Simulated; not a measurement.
# The potential step between two gates: 2H-WSSe under Zr2CCl2 MXene, AC

Two oppositely charged gates put a neutral stack in a displacement field D. The voltage between them is D/ε₀ times an electrical distance, shorter than the real one because the stack screens.

How it was computed: unnamed code, plane waves with PAW datasets (the program's set soft_2), r2SCAN-D4; isolated slab, charged sheets 5 Å from the outer atoms behind model barriers, atoms held. Voltages count from the uncharged case.

```tsv
run	D/ε₀ (V/nm)	step in an electron's potential, upper less lower gate (eV)
run 1	0.000	0.000
run 2	0.543	0.464
run 3	1.086	0.927
run 4	2.171	1.851
run 5	4.343	?
```

Q: Estimate the withheld value from the rows shown.

A least-squares line through the 4 rows shown has slope 0.8525 and intercept 0.0006; no row lies more than 0.001 eV off it. The size of the slope, 0.852 nm, is the electrical distance; the sheets are 2.237 nm apart, and screening reaches beyond the outer atoms. At 4.343 it gives 0.8525 × 4.343 + 0.0006 = 3.703 eV, beyond the rows fitted. Rounding and scatter of the rows alone allow about ±0.003 eV there.

The run itself gives 3.696 eV: a miss of −0.007 eV, or 0.2 % of the value. Screening stays linear to within 1 % over this range.

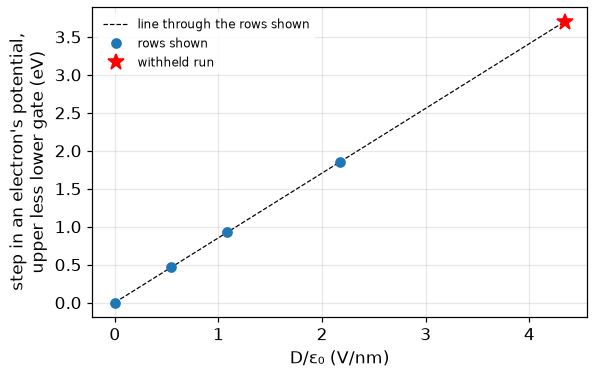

The fit and the withheld run.

**Limits.** The gates are model sheets, not atoms. Spin-orbit coupling is left out, which changes the bands of elements this heavy.

Wall times in the study that this comes from, which may hold more runs than are used here (r2SCAN-D4, Zr2WCSeSCl2, 8 atoms, cutoff 500 eV), all on 4 threads of Arm Neoverse V1, shared host:

| run | k-mesh | runs | wall time |
| --- | --- | --- | --- |
| cell relaxation | 12×12×1 | 1 | 5.4 min |
| SCF, bands and DOS | 24×24×1 | 3 | 3.4 to 4.3 min each |
| SCF and bands | 24×24×1 | 2 | 3.2 to 3.3 min each |

[Logs are printed without paths, hosts, clocks, repeated set-up lines and the standing remarks that a program may print on its own settings, such as how far it seeks lower states.]
